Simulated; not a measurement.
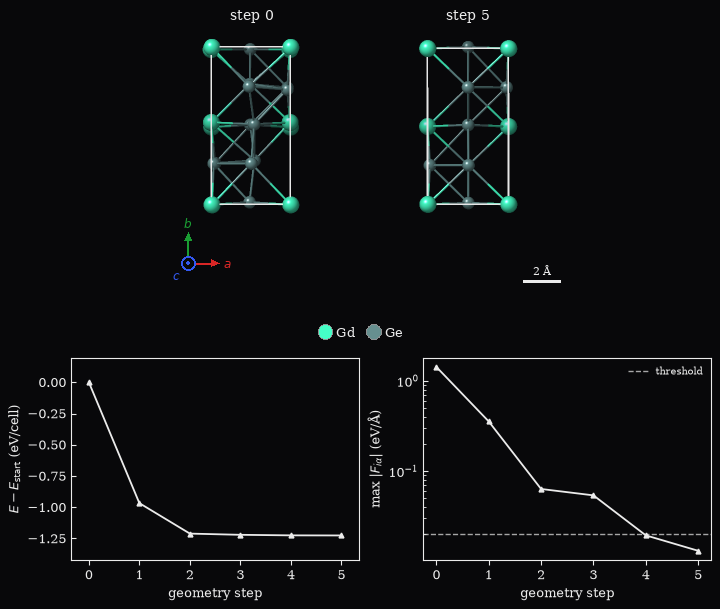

First and last geometry of a relaxation of a crystal of GdGe3 (built on the AuCu3 type) (coarse preliminary run), with the history of the run. A ball-and-stick model of the cell of the calculation, reduced to other axes, seen along the c axis. Lengths and directions refer to the drawn axes.

Case: atoms moved at random (sigma 0.15 Å), then relaxed.

Level of theory: DFT PBE+U, scalar-relativistic, plane waves, PAW.

The input:
```yaml
crystal:
  lattice:
    - [8.6985332426, 0.0, 0.0]
    - [0.0, 8.6985332426, 0.0]
    - [0.0, 0.0, 4.3492666213]
  atoms:
    - { symbol: Gd, position: [-0.0041259005, -0.0203140688, 0.0089542276], spin: 7.75 }
    - { symbol: Ge, position: [-0.0171322563, 0.2473879489, 0.4947937592] }
    - { symbol: Ge, position: [0.2593386698, 0.2655319764, 0.0479832491] }
    - { symbol: Ge, position: [0.2580420266, -0.0055218612, 0.508124813] }
    - { symbol: Gd, position: [-0.0186561215, 0.5039725272, -0.0025330673], spin: 7.75 }
    - { symbol: Ge, position: [0.0121923277, 0.7270757465, 0.4859372003] }
    - { symbol: Ge, position: [0.2571598901, 0.7334492742, 0.0305377429] }
    - { symbol: Ge, position: [0.2772219466, 0.5082099316, 0.5483378015] }
    - { symbol: Gd, position: [0.4888821988, 0.0046433838, 0.0051934496], spin: 7.75 }
    - { symbol: Ge, position: [0.5036092838, 0.2555699708, 0.496217086] }
    - { symbol: Ge, position: [0.7395262969, 0.2778601241, -0.0315943572] }
    - { symbol: Ge, position: [0.7474122914, -0.018764462, 0.4784592795] }
    - { symbol: Gd, position: [0.5188017373, 0.515372519, 0.0009995984], spin: 7.75 }
    - { symbol: Ge, position: [0.5065729456, 0.7716078297, 0.543666786] }
    - { symbol: Ge, position: [0.7274711006, 0.7772858563, -0.0350868466] }
    - { symbol: Ge, position: [0.762290565, 0.5170307403, 0.48927285] }
basis:
  ecutwfc: 420
  ecutrho_ratio: 4
kpoints:
  mp_grid: { grid: [3, 3, 5] }
hamiltonian:
  xc: pbe
  hubbard: { sites: [{ species: Gd, l: f, u_eff: 6.0 }] }
scf:
  occupations: { method: gaussian, width: 0.05 }
  lower_state_search: "off"
output:
  forces: true
  stress: true
  eigenvalues: true
  populations: true
magnetization:
  spin_polarized: true
relax:
  f_tol: 0.02
  max_steps: 80
  cell: { stress_tol: 0.2 }
checkpoint:
  read: start.run
  write: ck
  compress: false
  write_wavefunctions: false
  write_every: 100000
```

Command:
```bash
dft run input.yaml --threads 2 --pin off --max-ram 2662MiB --backend cpu --events-out ev --progress --plain --runs-dir out
```

### Did the run converge, and what did it change?

The run was cut off at its time limit before the relaxation converged, so the last structure is only a point on the way. The atom that moves furthest relative to the cell is Ge8 (0.32 Å along [−3 −2 −1]). Largest moves by element: Ge 0.32 Å, Gd 0.23 Å. Cell: a 4.349 → 4.473 Å (+2.8 %), b 8.699 → 8.605 Å (−1.1 %), c 8.699 → 8.583 Å (−1.3 %), β 90.0° → 89.9°. Volume +0.4 %. Some distances before and after: Gd5–Ge8 3.516 → 3.113 Å, Gd1–Ge11 3.425 → 3.029 Å, Ge7–Ge8 2.875 → 3.234 Å, Gd1–Ge3 3.386 → 3.041 Å. Bond angles that change, for instance: Gd5–Ge8–Gd5 80.1° → 92.0°, Gd5–Ge8–Gd13 99.7° → 88.0°, Gd1–Ge15–Gd13 164.0° → 175.6°. The space group stays P1 (No. 1). After 5 geometry steps the energy has fallen by 1.226 eV per cell of the calculation. Largest force component: 1.4 eV/Å at the start, 0.013 eV/Å at the end. Pressure: 2.16 GPa at the start and 0.02 GPa at the end.

```csv
step,"E − E(0), meV/atom","largest force component, eV/Å","pressure, GPa","volume, Å³/atom"
0,0.00,1.4317,2.16,20.568
1,-60.46,0.3563,-0.54,20.912
2,-75.70,0.0636,-0.13,20.678
3,-76.30,0.0541,-0.12,20.707
4,-76.58,0.0195,0.02,20.644
5,-76.63,0.0131,0.02,20.647
```

Timing: the PBE+U cell relaxation behind this (16 atoms in its input) was stopped at its time limit after 24 min of wall time on 2 threads of Arm Neoverse V2, with a peak memory of 2.2 GiB. The host was shared, and the program was a development build.
